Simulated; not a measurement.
# How bonds meet in 81GeO₂–15Li₂O–4Gd₂O₃ (mol %) glass

An 81GeO₂–15Li₂O–4Gd₂O₃ (mol %) glass at 3.92 g/cm³. The cell comes from a melt at 4000 K, run with the pair potential of Pedone and co-workers (2006) and cooled to 300 K at 10 K/ps. After that the atoms were relaxed with PBE in the fixed cell.

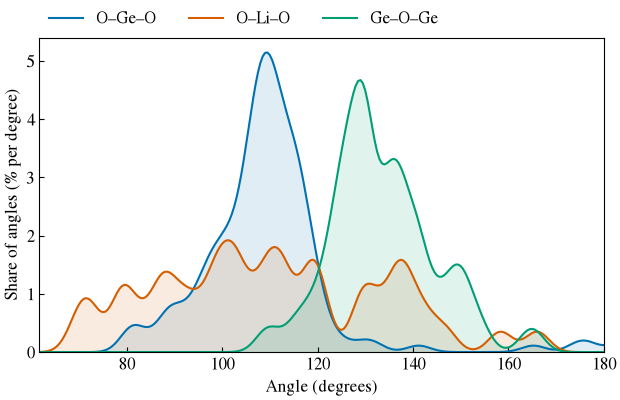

The O–Ge–O angles average 108.9° with a standard deviation of 13.4°; 19 of the 22 Ge atoms have four neighbours and 3 five, counted to 2.6 Å. The O–Li–O angles average 110.3° with a standard deviation of 23.5°; 5 of the 8 Li atoms have four neighbours, 2 three and 1 five, counted to 2.8 Å. The Ge–O–Ge angles average 133.6° with a standard deviation of 10.9°. The curves are smoothed by 2.5°.

Values given without a source come from calculations.

Measured cost: 4.7 min on 4 threads of Arm Neoverse V2, shared host (relaxation of atoms, PBE, spin-polarised, Li8Gd2Ge22O51, 83 atoms, k-mesh 1×1×1, cutoff 420 eV).
